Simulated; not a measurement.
BClH4SeSi

Input file:

```
crystal:
  periodic: [false, false, false]
  atoms:
    - { symbol: Si, position_ang: [-0.0208, 1.0937, -0.3186] }
    - { symbol: B, position_ang: [0.5184, -0.6561, 0.1153] }
    - { symbol: Cl, position_ang: [1.7995, -1.4665, -0.9047] }
    - { symbol: Se, position_ang: [-0.2329, -1.6172, 1.6641] }
    - { symbol: H, position_ang: [-0.603, 1.1402, -1.7173] }
    - { symbol: H, position_ang: [-1.1184, 1.5738, 0.6095] }
    - { symbol: H, position_ang: [1.0967, 2.0661, -0.2382] }
    - { symbol: H, position_ang: [-1.3473, -2.1911, 0.7341] }
basis:
  gaussian: { orbitals: def2-mTZVP }
hamiltonian:
  xc: b3lyp
  dispersion: d4
relax:
  f_tol: 0.02
  max_steps: 50
output:
  orbitals: {}
```

Run with:

```sh
dft run input.yaml --threads 2 --pin off --max-ram 3072MiB --backend cpu --events-out ev --progress --plain --runs-dir out
```

The fields are those of the run's last geometry, not of the input's.

All numbers below come from RKS B3LYP-D4/def2-mTZVP.

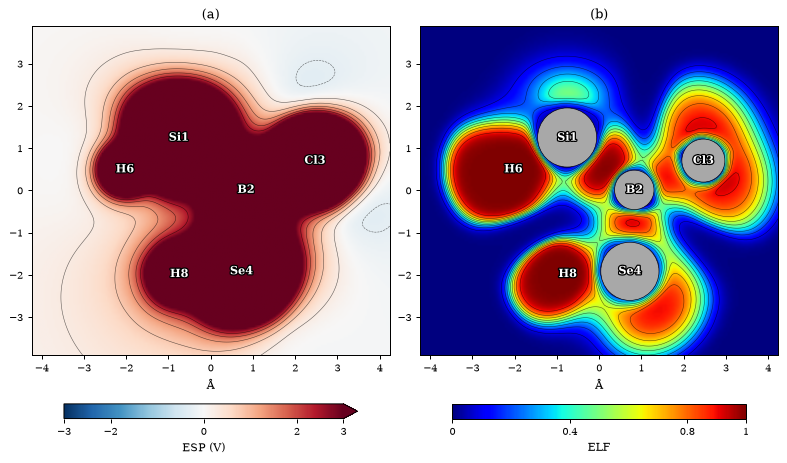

Figure 1. (a) electrostatic potential; (b) ELF on the plane of atoms B2, Se4 and H8. Grey discs cover the atomic cores in the ELF map.

Q: Read the bonding off the picture.

A: The section cuts through Si, B, Cl, Se and H sites. B–Cl (1.78 Å): the ELF peaks at about 0.90 between the atoms; a polar covalent bond. B–Se (1.93 Å): the ELF peaks at about 0.90 between the atoms: localised, covalent bonding. Si–B (2.02 Å): the ELF peaks at about 1 between the atoms: localised, covalent bonding. Se–H (1.48 Å): the ELF climbs to about 1 towards the hydrogen, as it does in any bond to H. Si–H (1.49 Å): the ELF climbs to about 1 towards the hydrogen. The ELF also peaks beside Se4 and Cl3, away from the bonds: lone-pair regions. In this plane, outside the dense part of the molecule, the potential is most negative (−0.3 V) near Cl3.

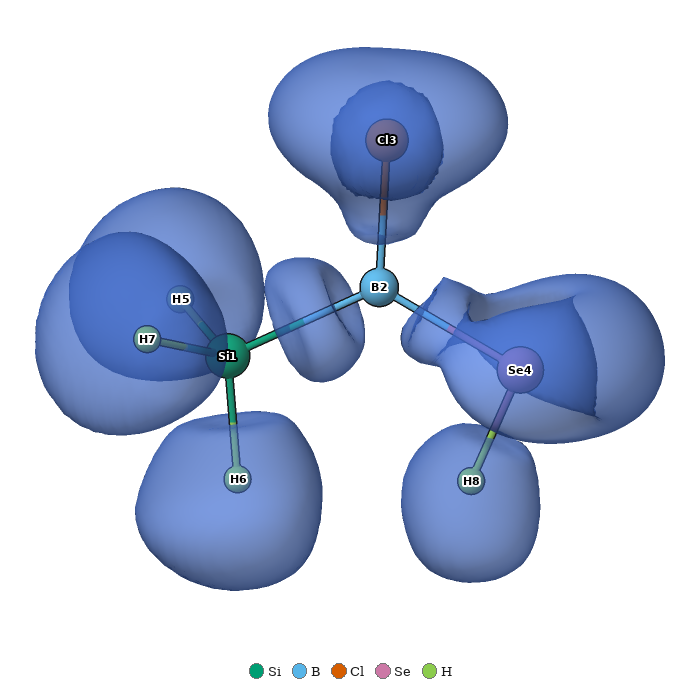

Figure 2. Isosurface of the electron localisation function at 0.75 (blue), seen at a tilt. Only the valence region is drawn (cores and ρ < 0.01 e/Å³ removed).

Q: Describe the localisation domains.

A: The surface consists of one region between bonded B–Si atoms (shared pairs), four regions around hydrogen nuclei, one region on Cl in which the atom's valence shell and bonds are merged and one region on Se in which the atom's valence shell and bonds are merged.

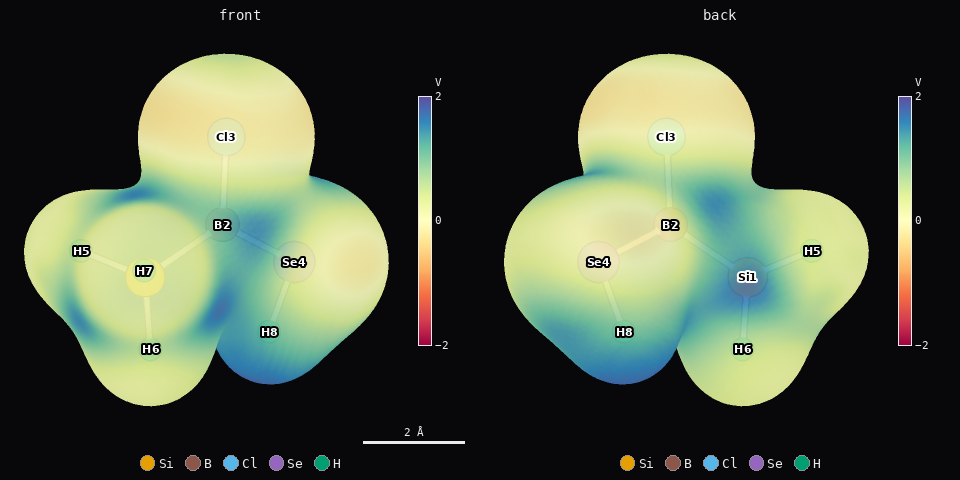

Figure 3. The molecular electrostatic potential painted on the density surface at 0.004 e/bohr³, seen from the front and from behind; red is negative and blue positive.

Q: Describe the electrostatic potential map.

A: The most negative region (about −0.3 V) lies over Cl3, the most positive (about +1.7 V) over Si1 and H8. Cl3 shows a σ-hole: about +0.6 V at the tip opposite its bond, against about −0.1 V on its flanks.

Cost: the B3LYP-D4/def2-mTZVP relaxation behind this (8 atoms in its input) took 33 s of wall time on 2 threads of Intel Xeon 6975P-C (Granite Rapids), with a peak memory of 0.28 GiB. The host was shared, and the program was a development build.
